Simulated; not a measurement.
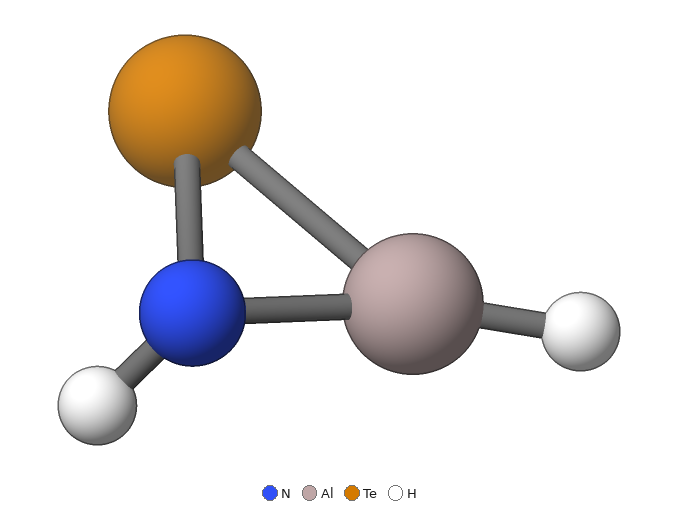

Geometry: moved along internal coordinates away from the minimum. Method: RHF-CCSD(T), frozen core with filled d shells/def2-TZVPP, core potentials on Te.

What does the calculation give?

The species is AlH₂NTe (`[NH]1[AlH][Te]1`).
- T1 diagnostic: 0.018

Run time: the run behind this (5 atoms in its input) needed 13 s of wall time on 2 threads (processor not recorded). The program was a development build.
